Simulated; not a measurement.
# Calculations on BNH5SCl

## 1. Relaxation

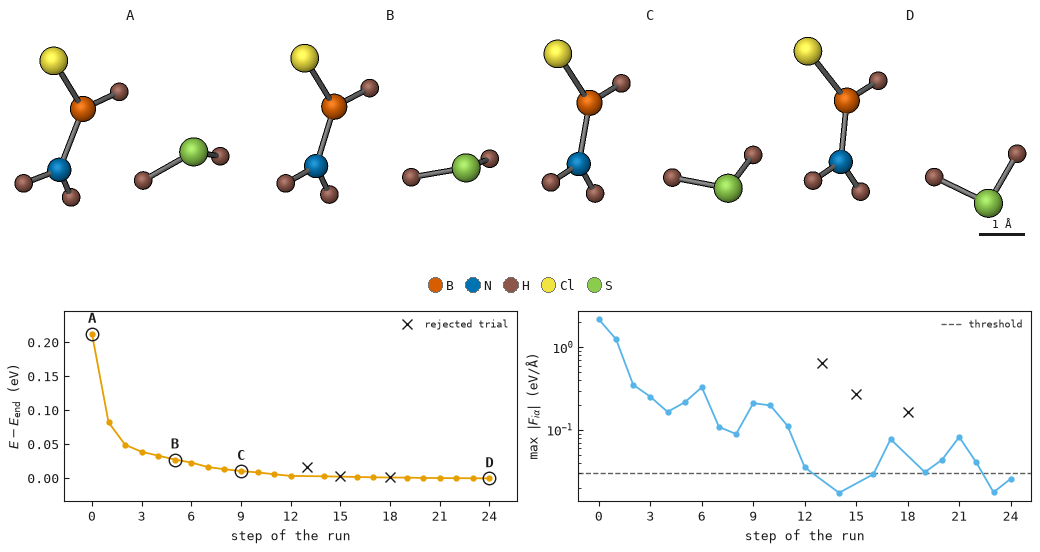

Frames of a relaxation of BNH₅SCl, marked on the history of the run. Style: ball-and-stick. Shown at a tilt.

The run was meant to prepare an end point of a later path (reaction) calculation, from a guessed geometry; whether the relaxed structure still is that end point isn't judged here.

Level of theory: RKS PBE-D4/6-31G*. Set-up: no spin polarisation; force threshold 0.03 eV/Å; at most 50 steps.

> What happens along the run?

Over 21 accepted moves (24 points after the start) the energy falls by 0.213 eV. Largest force component: 2.2 eV/Å at the start, 0.026 eV/Å at the end. The line search rejected the trial steps at points 13, 15, 18 of the run, counted from 0. The forces were under the threshold at step 14 (counted from 0), but the run went on from there. The atom that moves furthest after the best rigid fit is the S atom (1.24 Å). Largest moves by element: S 1.24 Å, Cl 0.71 Å, H 0.64 Å, B 0.45 Å, N 0.20 Å. Some distances before and after: B–N 1.477 → 1.400 Å, H–S 1.384 → 1.364 Å, B–Cl 1.773 → 1.781 Å. The run took 57 s on 1 thread of AMD EPYC 7R43 64-Core Processor (Zen 3), on a shared host, peak memory 0.17 GiB. From step 0 to 5: the S atom moves most (0.47 Å), energy −0.185 eV. From step 5 to 9: the S atom moves most (0.45 Å), energy −0.017 eV. From step 9 to 24: the S atom moves most (0.45 Å), energy −0.011 eV.

Limits of the set-up: the start holds two separate molecules, 2.3 Å apart at their closest, whose relative position is a soft coordinate.

## 2. Relaxation

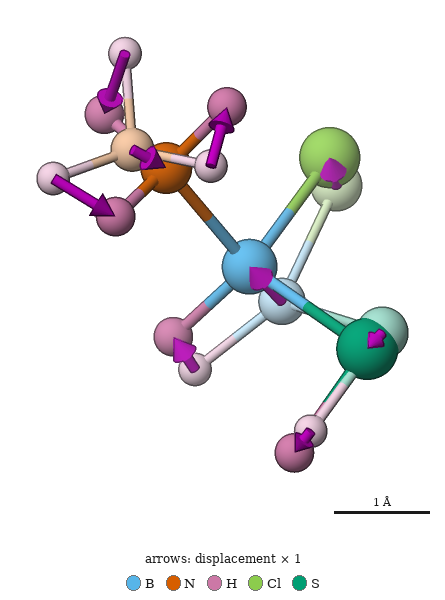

A relaxation of BNH5SCl. The starting structure is drawn faded, the final one solid; purple arrows show the displacements, at their true length. The two geometries are superimposed by the best rigid fit.

The picture is a ball-and-stick view, seen from a free direction.

The run was meant to prepare an end point of a later path (reaction) calculation, from a guessed geometry; whether the relaxed structure still is that end point isn't judged here.

The calculation used an electronic-structure code, RKS PBE-D4/6-31G*.

Input file:
```yaml
crystal:
  periodic: [false, false, false]
  atoms:
    - { symbol: B, position_ang: [0.197112, -0.610393, -0.484285] }
    - { symbol: "N", position_ang: [0.011383, -0.034704, 2.185535] }
    - { symbol: H, position_ang: [-0.849308, -0.04924, 2.742821] }
    - { symbol: H, position_ang: [0.679127, 0.579259, 2.663532] }
    - { symbol: Cl, position_ang: [1.586951, 0.400891, -0.884474] }
    - { symbol: H, position_ang: [-0.915955, -0.228604, -0.699946] }
    - { symbol: S, position_ang: [0.535497, -2.384864, -0.014238] }
    - { symbol: H, position_ang: [-0.77246, -2.748078, 0.070161] }
    - { symbol: H, position_ang: [0.404751, -0.999466, 2.190792] }
basis:
  gaussian: { orbitals: "6-31G*" }
hamiltonian:
  xc: pbe
  dispersion: d4
relax:
  f_tol: 0.03
  max_steps: 50
```

Run as
```bash
dft run input.yaml --threads 1 --pin off --max-ram 2048MiB --backend cpu --events-out ev --progress --plain --runs-dir out
```

Question: Describe the change and its energy.

Answer: The largest move after the best rigid fit is that of H4, 0.90 Å. Largest moves by element: H 0.90 Å, B 0.67 Å, Cl 0.50 Å, N 0.44 Å, S 0.25 Å. Some distances before and after: B1–N2 2.737 → 1.652 Å, B1–Cl5 1.765 → 1.860 Å, B1–S7 1.867 → 1.906 Å, B1–H6 1.196 → 1.209 Å. New bonds form, among them: B1–N2 (2.74 → 1.65 Å). Among the angles between lasting bonds that change: Cl5–B1–H6 120.6° → 113.5°, H6–B1–S7 121.2° → 114.8°, Cl5–B1–S7 117.3° → 112.1°. Over 11 accepted moves (12 points after the start) the energy falls by 21.1 kcal/mol. Largest force component: 0.62 eV/Å at the start, 0.019 eV/Å at the end. The line search rejected the trial step at point 8 of the run, counted from 0.

Limits of the set-up: the start holds two separate molecules, 2.6 Å apart at their closest, whose relative position is a soft coordinate.

## 3. Path

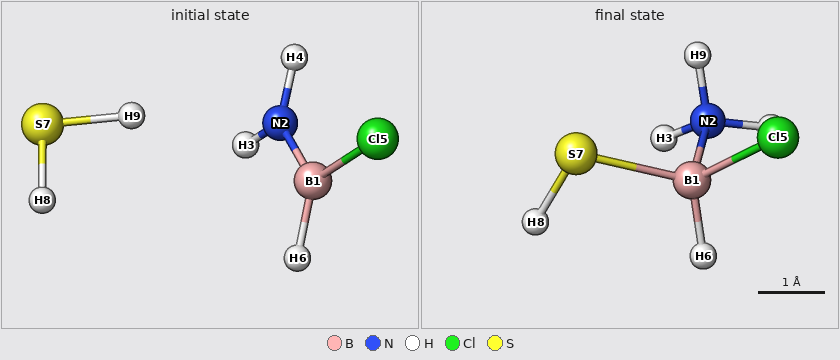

The two relaxed end points of a path for BNH$_{5}$SCl, made up at the start of BNH$_{3}$Cl and H2S. Style: ball-and-stick. Shown from a free direction.

All numbers below come from RKS PBE-D4/6-31G* in the program.

Set-up: 5 movable images; climbing image; force threshold 0.05 eV/Å; iteration limit 60.

Start:
```xyz
9

B     0.0241    0.5924    0.1772
N     0.0911    0.2819    1.5409
H    -0.7133   -0.0812    2.0507
H     0.8989    0.4931    2.1262
Cl    1.4404    1.3045   -0.6344
H    -0.9695    0.3749   -0.4598
S     0.0871   -3.4033    1.4805
H    -0.4082   -3.5373    0.2238
H     0.4266   -2.1001    1.2647
```

End:
```xyz
9

B     0.1103   -0.5805    0.1769
N     0.1999   -0.1620    1.7730
H    -0.5744   -0.5790    2.3087
H     0.1848    0.8616    1.8998
Cl    1.5821    0.2900   -0.5549
H    -0.9493   -0.1553   -0.2214
S     0.2878   -2.4768    0.1040
H    -1.0443   -2.7534    0.1097
H     1.0801   -0.5197    2.1741
```

What barrier does the band find between them, and by what path?

The highest point, image 3, lies 17.4 kcal/mol above the start and 28.1 kcal/mol above the end; the end is at −10.7 kcal/mol relative to the start. Breaking: S7–H9 (1.36 → 1.53 at the top → 2.96 Å). Forming: B1–S7 (4.20 → 2.24 at the top → 1.91 Å), N2–H9 (2.42 → 1.54 at the top → 1.03 Å). The band converged in 15 iterations. The largest component of the band force went from 10 to 0.03 eV/Å. The climbing image converged on the top of the path. Its curvatures weren't checked.

Energies of the converged images:

```json
{"image": "0", "path (Å)": "0.00", "E (kcal/mol)": "0.0"}
{"image": "1", "path (Å)": "0.93", "E (kcal/mol)": "0.2"}
{"image": "2", "path (Å)": "1.85", "E (kcal/mol)": "2.3"}
{"image": "3", "path (Å)": "2.78", "E (kcal/mol)": "17.4"}
{"image": "4", "path (Å)": "3.57", "E (kcal/mol)": "-7.1"}
{"image": "5", "path (Å)": "4.36", "E (kcal/mol)": "-9.7"}
{"image": "6", "path (Å)": "5.15", "E (kcal/mol)": "-10.7"}
```

The geometry at the top of the path:

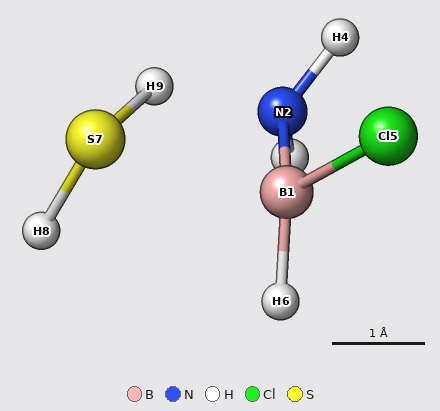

Limits of the set-up: the start holds two separate molecules, 2.4 Å apart at their closest, whose relative position is a soft coordinate.

Cost: 2.5 min on 1 thread of AMD EPYC 7R43 64-Core Processor (Zen 3), on a shared host, peak memory 0.14 GiB.
